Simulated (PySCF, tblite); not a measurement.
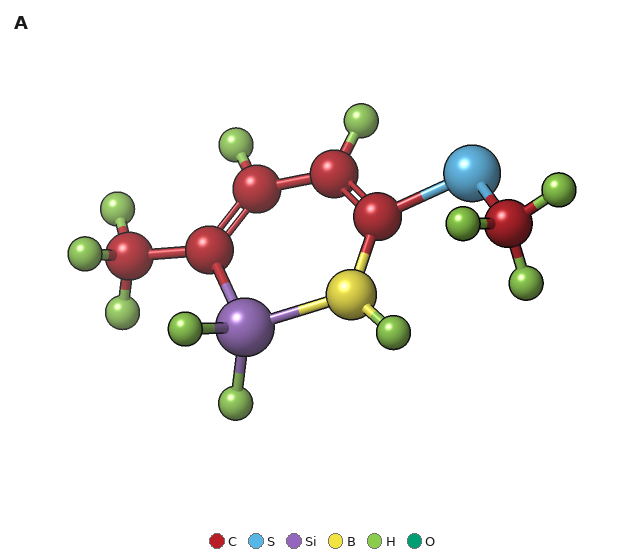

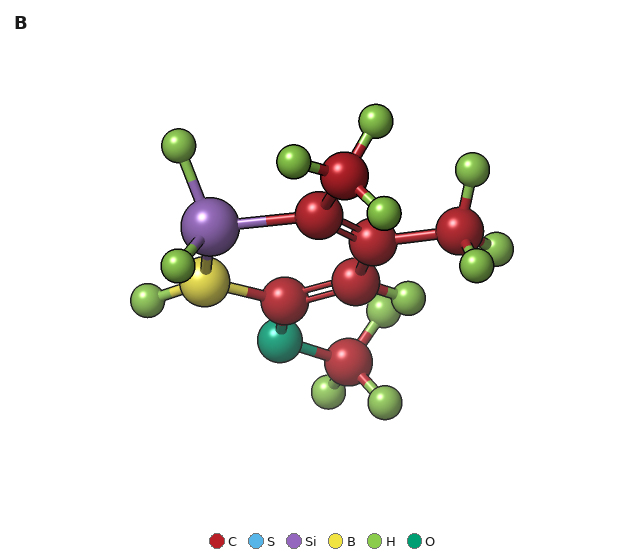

Two related species, optimised with GFN2-xTB; properties computed with PySCF 2.14.0. Both: charge 0, singlet.

What are A and B?

A is C6H11BSSi (CSC1=CC=C(C)[SiH2]B1), B is C7H13BOSi (COC1=CC(C)=C(C)[SiH2]B1).

Compare them. With PBE0/pcSseg-1: dipole moment (D), HOMO–LUMO gap (eV), HOMO energy (Kohn–Sham orbital) (eV), shielding of Si (ppm), Hirshfeld charge of Si (e), IAO charge of Si (e). With GFN2-xTB: mean Si–B length (Å), mean Si–C length (Å), mean Si–H length (Å).

```json
{"quantity": "dipole moment (D)", "A": "1.04", "B": "2.59"}
{"quantity": "HOMO–LUMO gap (eV)", "A": "2.87", "B": "3.37"}
{"quantity": "HOMO energy (Kohn–Sham orbital) (eV)", "A": "−5.80", "B": "−5.99"}
{"quantity": "shielding of Si (ppm)", "A": "440.3", "B": "433.3"}
{"quantity": "Hirshfeld charge of Si (e)", "A": "0.25", "B": "0.25"}
{"quantity": "IAO charge of Si (e)", "A": "0.58", "B": "0.57"}
{"quantity": "mean Si–B length (Å)", "A": "1.950", "B": "1.940"}
{"quantity": "mean Si–C length (Å)", "A": "1.894", "B": "1.891"}
{"quantity": "mean Si–H length (Å)", "A": "1.478", "B": "1.479"}
```

Each is one conformer, and GFN2-xTB frequency runs at these geometries show minima.

The geometry is semi-empirical. Around B, Si such bond lengths and angles can be off by a tenth of an ångström or more and by several degrees, and values that hang on the shape move with them.

Wall-clock times with 20 to 23 atoms in the input: PBE0/pcSseg-1 NMR shielding in PySCF (2 runs), 44 to 57 s each. They ran on one thread of Arm Neoverse V2. The times give a sense of scale. The hosts were shared with other jobs.
